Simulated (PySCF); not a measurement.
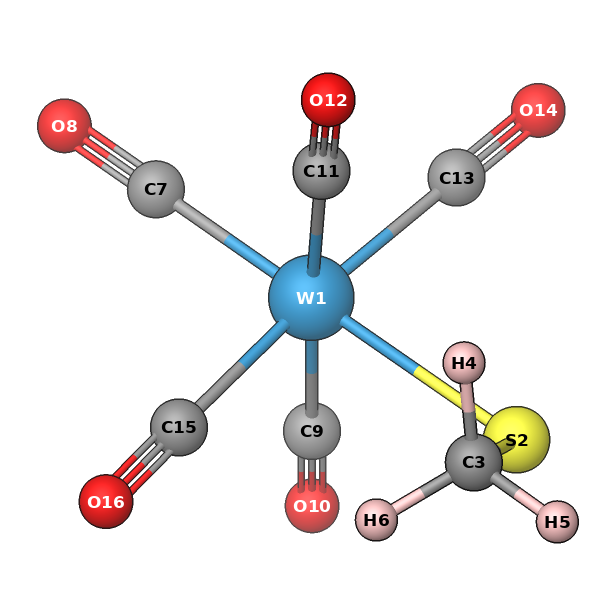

S2 lies behind C3. The molecule seen a little off the C3–S2 bond, C3 in front. Depth is shown by fading: the farther an atom, the more it takes the colour of the background. The species has charge −1 and is a spin singlet. The geometry was computed by an optimisation with PBE0-D3(BJ)/def2-SVP. No frequency run is at hand to confirm it as a minimum.

What is the torsion angle H4–C3–S2–W1? The sign is positive where the front bond must turn clockwise to cover the back bond.

−61°, synclinal (gauche).

Cost: the PBE0-D3(BJ)/def2-SVP geometry optimisation behind this (16 atoms in its input) took 14 min of wall time on one thread of AMD EPYC, with a peak memory of 1.2 GiB. The host was shared with other jobs.
